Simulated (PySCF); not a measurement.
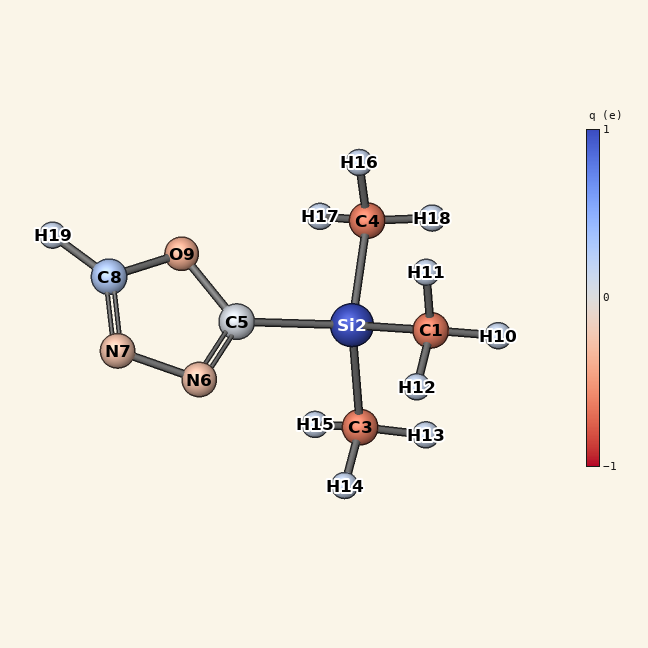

Atoms are coloured by their Mulliken charges. Computed geometry: GFN2-xTB optimisation. No frequency run is at hand to confirm it as a minimum. Method: PBE0/pcSseg-1, gas phase (PySCF 2.14.0).

Give the Mulliken charges atom by atom.

```csv
atom,value (e)
C1,−0.61
Si2,0.98
C3,−0.61
C4,−0.62
C5,0.05
N6,−0.26
N7,−0.25
C8,0.28
O9,−0.36
H10,0.14
H11,0.14
H12,0.15
H13,0.14
H14,0.15
H15,0.14
H16,0.14
H17,0.14
H18,0.14
H19,0.13
```

Mulliken values depend strongly on the basis set and can even reverse the polarity of a bond. The geometry is semi-empirical. Around Si such bond lengths and angles can be off by a tenth of an ångström or more and by several degrees, and values that hang on the shape move with them.

Cost: the PBE0/pcSseg-1 NMR shielding run behind this (19 atoms in its input) took 96 s (wall time) on one thread (processor not recorded).
